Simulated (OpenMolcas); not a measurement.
**Single-point calculation, with input and output: C2H4F2**

The run: single-point calculation of C2H4F2, SMILES FCCF. Method and program: HF/ANO-XS-MB, RHF, DKH2 (OpenMolcas 26.06).

The geometry comes from this level: PBE0-D4/def2-TZVP.

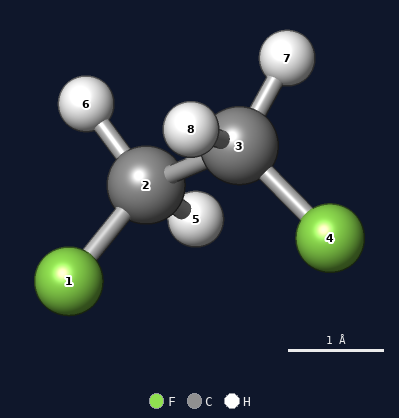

The input geometry (ball-and-stick view, seen at a tilt; atoms are numbered from 1 in the order of the input).

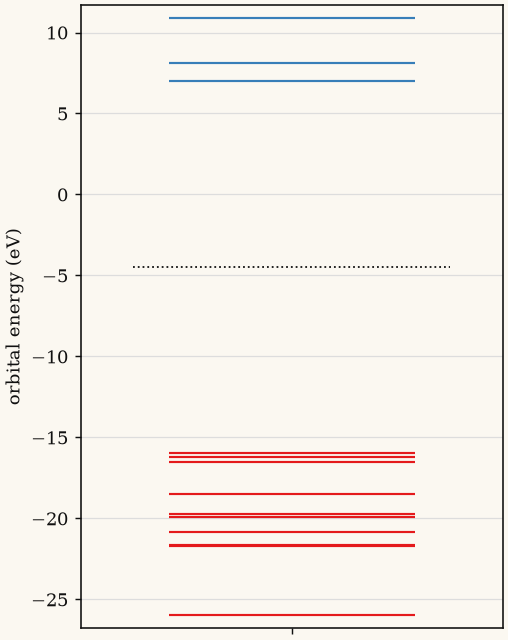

Orbital energies near the frontier; the dotted line parts filled from empty levels, and levels within 0.02 eV of each other stand side by side. Highest filled −15.96 eV, lowest empty 6.98 eV, 22.94 eV apart.

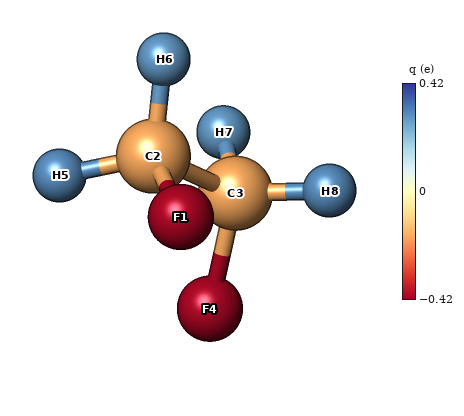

Mulliken charges, as the colour of each atom (ball-and-stick view, seen at a tilt; atoms are numbered from 1 in the order of the input). By element: F −0.40, C −0.17 and H +0.28 to +0.29 e.

The input and output of the run follow.

### The input
```
>>> EXPORT MOLCAS_PRINT=2

&GATEWAY
  Coord
  8
  angstrom
  F       -1.312370       0.775570       0.874010
  C       -0.115750       0.716060       0.193200
  C        0.217900      -0.696080      -0.177380
  F       -0.618130      -1.153280      -1.172850
  H       -0.201180       1.337840      -0.702830
  H        0.670250       1.117960       0.841860
  H        1.248900      -0.742470      -0.544780
  H        0.110390      -1.355610       0.688780
  Basis
  ANO-XS-MB
  Group
  NoSym

&SEWARD
  Relativistic
  R02E00

&SCF
  PrOrbitals
  0
```

Launch command:
```bash
export MOLCAS_MEM=1860
pymolcas step1.input > step1.log
```

### Log
```
--- Start Module: gateway ---

                                              &GATEWAY

                       available to each process: 1.9 GB of memory, 1 thread

++    Symmetry information:
      ---------------------

                    Character Table for C1

                             E
                    a        1  x, y, xy, Rz, z, xz, Ry, yz, Rx, I
--

++    Basis set information:
      ----------------------

      Basis set label: F.ANO-XS...2S1P.

      Electronic valence basis set:
      ------------------
      Associated Effective Charge   9.000000 au
      Associated Actual Charge      9.000000 au
      Nuclear Model: Finite nucleus - Gaussian distribution
        Gaussian exponent, Xi/bohr**(-2):  5.35469E+08

      Shell  nPrim  nBasis  Cartesian Spherical Contaminant
         s       8       2        X
         p       4       1        X

      Basis set label: C.ANO-XS...2S1P.

      Electronic valence basis set:
      ------------------
      Associated Effective Charge   6.000000 au
      Associated Actual Charge      6.000000 au
      Nuclear Model: Finite nucleus - Gaussian distribution
        Gaussian exponent, Xi/bohr**(-2):  6.80775E+08

      Shell  nPrim  nBasis  Cartesian Spherical Contaminant
         s       8       2        X
         p       4       1        X

      Basis set label: F.ANO-XS...2S1P.

      Electronic valence basis set:
      ------------------
      Associated Effective Charge   9.000000 au
      Associated Actual Charge      9.000000 au
      Nuclear Model: Finite nucleus - Gaussian distribution
        Gaussian exponent, Xi/bohr**(-2):  5.35469E+08

      Shell  nPrim  nBasis  Cartesian Spherical Contaminant
         s       8       2        X
         p       4       1        X

      Basis set label: H.ANO-XS...1S.

      Electronic valence basis set:
      ------------------
      Associated Effective Charge   1.000000 au
      Associated Actual Charge      1.000000 au
      Nuclear Model: Finite nucleus - Gaussian distribution
        Gaussian exponent, Xi/bohr**(-2):  2.12482E+09

      Shell  nPrim  nBasis  Cartesian Spherical Contaminant
         s       4       1        X
--

++    Molecular structure info:
      -------------------------

                    ************************************************
                    **** Cartesian Coordinates / bohr, angstrom ****
                    ************************************************

     Center  Label                x              y              z                     x              y              z
        1      F1              -2.480020       1.465615       1.651640             -1.312370       0.775570       0.874010
        2      C2              -0.218736       1.353157       0.365095             -0.115750       0.716060       0.193200
        3      C3               0.411771      -1.315401      -0.335200              0.217900      -0.696080      -0.177380
        4      F4              -1.168096      -2.179383      -2.216365             -0.618130      -1.153280      -1.172850
        5      H5              -0.380175       2.528151      -1.328156             -0.201180       1.337840      -0.702830
        6      H6               1.266589       2.112638       1.590885              0.670250       1.117960       0.841860
        7      H7               2.360079      -1.403065      -1.029485              1.248900      -0.742470      -0.544780
        8      H8               0.208607      -2.561732       1.301606              0.110390      -1.355610       0.688780

                    ***************************************
                    *    InterNuclear Distances / bohr    *
                    ***************************************

               1 F1            2 C2            3 C3            4 F4            5 H5            6 H6
    1 F1       0.000000
    2 C2       2.604083        0.000000
    3 C3       4.477056        2.830045        0.000000
    4 F4       5.474360        4.477060        2.604080        0.000000
    5 H5       3.797040        2.067311        4.047966        4.854958        0.000000
    6 H6       3.802553        2.070160        4.023924        6.232519        3.377171        0.000000
    7 H7       6.232520        4.023916        2.070174        3.802549        4.801318        4.519096
    8 H8       4.854972        4.047966        2.067305        3.797054        5.759272        4.801327

               7 H7            8 H8
    7 H7       0.000000
    8 H8       3.377177        0.000000

                    *******************************************
                    *    InterNuclear Distances / angstrom    *
                    *******************************************

               1 F1            2 C2            3 C3            4 F4            5 H5            6 H6
    1 F1       0.000000
    2 C2       1.378021        0.000000
    3 C3       2.369156        1.497595        0.000000
    4 F4       2.896907        2.369158        1.378020        0.000000
    5 H5       2.009307        1.093974        2.142092        2.569133        0.000000
    6 H6       2.012224        1.095481        2.129369        3.298107        1.787122        0.000000
    7 H7       3.298108        2.129365        1.095489        2.012222        2.540748        2.391403
    8 H8       2.569141        2.142091        1.093970        2.009315        3.047676        2.540753

               7 H7            8 H8
    7 H7       0.000000
    8 H8       1.787125        0.000000

                    **************************************
                    *    Valence Bond Angles / degree    *
                    **************************************
                          Atom centers                 Phi
                      1 F1       2 C2       3 C3       110.88
                      1 F1       2 C2       5 H5       108.20
                      1 F1       2 C2       6 H6       108.34
                      3 C3       2 C2       5 H5       110.53
                      3 C3       2 C2       6 H6       109.43
                      5 H5       2 C2       6 H6       109.42
                      2 C2       3 C3       4 F4       110.88
                      2 C2       3 C3       7 H7       109.43
                      2 C2       3 C3       8 H8       110.53
                      4 F4       3 C3       7 H7       108.34
                      4 F4       3 C3       8 H8       108.20
                      7 H7       3 C3       8 H8       109.42

           ***************************************************************
           *              Valence Dihedral Angles / degree               *
           ***************************************************************
                    Atom centers                       Phi1     Phi2     Theta
           1 F1       2 C2       3 C3       4 F4        110.88   110.88    71.11
           1 F1       2 C2       3 C3       7 H7        110.88   109.43  -169.44
           1 F1       2 C2       3 C3       8 H8        110.88   110.53   -48.88
           5 H5       2 C2       3 C3       7 H7        110.53   109.43    70.57
           5 H5       2 C2       3 C3       8 H8        110.53   110.53  -168.86
           6 H6       2 C2       3 C3       7 H7        109.43   109.43   -49.99
           6 H6       2 C2       3 C3       8 H8        109.43   110.53    70.57
           4 F4       3 C3       2 C2       5 H5        110.88   110.53   -48.88
           4 F4       3 C3       2 C2       6 H6        110.88   109.43  -169.44
--

            Nuclear Potential Energy            128.13463203 au

--- Stop Module: gateway /rc=_RC_ALL_IS_WELL_ ---

--- Start Module: seward ---

                                              &SEWARD

                       available to each process: 1.9 GB of memory, 1 thread

               SEWARD will generate:
                  Multipole Moment integrals up to order  2
                  Kinetic Energy integrals
                  Nuclear Attraction integrals (finite nuclei - Gaussian type)
                  One-Electron Hamiltonian integrals
                  Velocity integrals
                  Relativistic Douglas-Kroll-Hess integrals:
                    - Parametrization         : EXP
                    - DKH order of Hamiltonian: 2
                    - DKH order of Properties : 0
                         - multipole moment operators
                         - electric potential operators
                         - contact operators
                  Orbital angular momentum around ( -0.9619  -0.1882  -0.1489 )
                  Velocity quadrupole around ( -0.9619  -0.1882  -0.1489 )
                  Two-Electron Repulsion integrals

                   Integrals are discarded if absolute value <: 1.00E-14
                   Integral cutoff threshold is set to       <: 1.00E-16

            Nuclear Potential Energy            128.13463203 au

      Basis set specifications :
      Symmetry species         a
      Basis functions           24

--- Stop Module: seward /rc=_RC_ALL_IS_WELL_ ---

--- Start Module: scf ---

                                                &SCF

                       available to each process: 1.9 GB of memory, 1 thread

++    Input section:
      --------------

      Header of the integral files:

      Cartesian coordinates in angstrom:
      -----------------------------------------------------
      No.  Label        X            Y            Z
      -----------------------------------------------------
       1   F1        -1.31237000   0.77557000   0.87401000
       2   C2        -0.11575000   0.71606000   0.19320000
       3   C3         0.21790000  -0.69608000  -0.17738000
       4   F4        -0.61813000  -1.15328000  -1.17285000
       5   H5        -0.20118000   1.33784000  -0.70283000
       6   H6         0.67025000   1.11796000   0.84186000
       7   H7         1.24890000  -0.74247000  -0.54478000
       8   H8         0.11039000  -1.35561000   0.68878000
      -----------------------------------------------------
      Nuclear repulsion energy =  128.13463203
--

++    Orbital specifications:
      -----------------------

      Symmetry species               1
                                     a
      Frozen orbitals                0
      Occupied orbitals             17
      Secondary orbitals             7
      Deleted orbitals               0
      Total number of orbitals      24
      Number of basis functions     24
--

      Molecular charge                           0.000

++    Optimization specifications:
      ----------------------------

      SCF Algorithm: Conventional
      Minimized density differences are used
      Number of density matrices in core                 5
      Maximum number of NDDO SCF iterations            400
      Maximum number of HF SCF iterations              400
      Threshold for SCF energy change             1.00E-09
      Threshold for density matrix                1.00E-04
      Threshold for Fock matrix                   1.50E-04
      Threshold for linear dependence             1.00E-09
      Threshold at which DIIS is turned on        1.50E-01
      Maximum depth in the DIIS procedure                5
      Maximum depth in the BFGS Hessian update          30
      Threshold at which QNR/C2DIIS is turned on  7.50E-02
      Threshold for Norm(delta) (QNR/C2DIIS)      1.00E-03
      All orbitals punched on: SCFORB
--

      Input vectors read from INPORB
      Orbital file label: *Guess orbitals

++ Convergence information
                                   SCF        iterations: Energy and convergence statistics

Iter     Tot. SCF        One-elec.       Two-elec.     Energy      Max Dij or  Max Fij      DNorm      TNorm      AccCon     Time
         Energy          Energy          Energy        Change      Delta Norm                                                in Sec.
   1  -276.463340621  -632.153442174   227.555469522   0.00E+00    2.55E-01*   1.34E-01*    7.99E+00   6.78E+01   None         0.
   2  -276.702518326  -634.282838770   229.445688414  -2.39E-01*   3.66E-02*   3.31E-02*    1.96E+00   6.82E+01   EDIIS        0.
   3  -276.711425794  -634.084688671   229.238630847  -8.91E-03*   1.23E-02*   5.41E-03*    3.14E-01   6.82E+01   c2DIIS       0.
   4  -276.711914256  -634.130558581   229.284012295  -4.88E-04*   3.57E-03*   1.45E-03*    2.86E-02   6.82E+01   QNRc2DIIS    0.
   5  -276.711949785  -634.117582721   229.271000905  -3.55E-05*   1.65E-03*   4.93E-04*    4.89E-03   6.82E+01   QNRc2DIIS    0.
   6  -276.711953741  -634.116649963   229.270064191  -3.96E-06*   1.79E-04    7.94E-05     1.06E-03   6.82E+01   QNRc2DIIS    0.
   7  -276.711953824  -634.116340816   229.269754961  -8.32E-08*   1.21E-04    3.25E-05     2.11E-04   6.82E+01   QNRc2DIIS    0.
   8  -276.711953841  -634.116311613   229.269725741  -1.74E-08*   1.88E-05    4.55E-06     4.38E-05   6.82E+01   QNRc2DIIS    0.
   9  -276.711953842  -634.116349195   229.269763323  -4.47E-10    8.92E-07    4.68E-07     4.05E-04   6.82E+01   QNRc2DIIS    0.

       Convergence after   9 Iterations
--

 *****************************************************************************************************************************
 *                                             SCF/KS-DFT Program, Final results                                             *
 *                                                       Final Results                                                       *
 *****************************************************************************************************************************

::    Total SCF energy                               -276.7119538418
      One-electron energy                            -634.1163491954
      Two-electron energy                             229.2697633232
      Nuclear repulsion energy                        128.1346320304
      Kinetic energy (interpolated)                   276.0202370798
      Virial theorem                                    1.0025060364
      Total spin, S(S+1)                                0.0000000000
      Total spin, S                                     0.0000000000
      Max non-diagonal density matrix element           0.0000007236
      Max non-diagonal Fock matrix element              0.0000000685

      No orbitals printed

++    Molecular charges:
      ------------------

      Mulliken charges per centre
      ---------------------------

                F1      C2      C3      F4      H5      H6      H7      H8
      Total    9.4013  6.1686  6.1686  9.4013  0.7069  0.7232  0.7233  0.7069

      N-E     -0.4013 -0.1686 -0.1686 -0.4013  0.2931  0.2768  0.2767  0.2931

      Total electronic charge=   34.000000

      Total            charge=   -0.000000
--

++    Static properties:
      ------------------

      LoProp Charges per center

                   F1       C2       C3       F4       H5       H6       H7       H8
      Nuclear      9.0000   6.0000   6.0000   9.0000   1.0000   1.0000   1.0000   1.0000
      Electronic  -9.3108  -6.0393  -6.0393  -9.3108  -0.8205  -0.8294  -0.8294  -0.8205

      Total       -0.3108  -0.0393  -0.0393  -0.3108   0.1795   0.1706   0.1706   0.1795
--

++    Natural Bond Order analysis
      ---------------------------
      Based on LoProp computed density
      -------------------------------------------------------------------------------------
      Atom A       Atom B       Bond Order
      -------------------------------------------------------------------------------------
      NBO located      0.999 non-bonded electrons on atom F1
      NBO located      1.012 non-bonded electrons on atom F1
      NBO located      0.967 non-bonded electrons on atom F1
      NBO located      1.000 non-bonded electrons on atom C2
      NBO located      0.937 non-bonded electrons on atom C2
      NBO located      1.000 non-bonded electrons on atom C3
      NBO located      0.936 non-bonded electrons on atom C3
      NBO located      0.904 non-bonded electrons on atom C3
      NBO located      0.999 non-bonded electrons on atom F4
      NBO located      1.000 non-bonded electrons on atom F4
      The remaining    8.993 electrons are to be considered as diffuse
--

++    Molecular properties:
      ---------------------

      Charge (e):
                      =   -0.0000
      Dipole Moment (debye):
      Origin of the operator (angstrom)=   -0.5090   -0.0996   -0.0788
                   X=  3.2092E+00               Y=  6.2788E-01               Z=  4.9677E-01           Total=  3.3075E+00
      Quadrupole Moment (debye*angstrom):
      Origin of the operator (angstrom)=   -0.5090   -0.0996   -0.0788
                  XX= -2.5915E+01              XY=  8.5204E-01              XZ=  1.1391E+00              YY= -2.7390E+01
                  YZ= -3.2062E+00              ZZ= -2.8878E+01
      In traceless form (debye*angstrom)
                  XX=  2.2190E+00              XY=  1.2781E+00              XZ=  1.7086E+00              YY=  6.4328E-03
                  YZ= -4.8093E+00              ZZ= -2.2255E+00
--

--- Stop Module: scf /rc=_RC_ALL_IS_WELL_ ---

.##################.
.# Happy landing! #.
.##################.

    Timing: Wall=1.54 User=1.20 System=0.33
```

### Summary

```json
{"quantity": "outcome", "value": "converged"}
{"quantity": "total energy", "value": "−276.711954 hartree"}
{"quantity": "basis functions", "value": "24"}
{"quantity": "HOMO", "value": "−15.96 eV"}
{"quantity": "LUMO", "value": "6.98 eV"}
{"quantity": "dipole moment", "value": "3.31 debye"}
{"quantity": "hardware", "value": "1 thread of Arm Neoverse V1, 24 GiB of memory available, shared host"}
{"quantity": "wall time", "value": "1.8 s"}
{"quantity": "peak memory", "value": "0.37 GiB"}
```
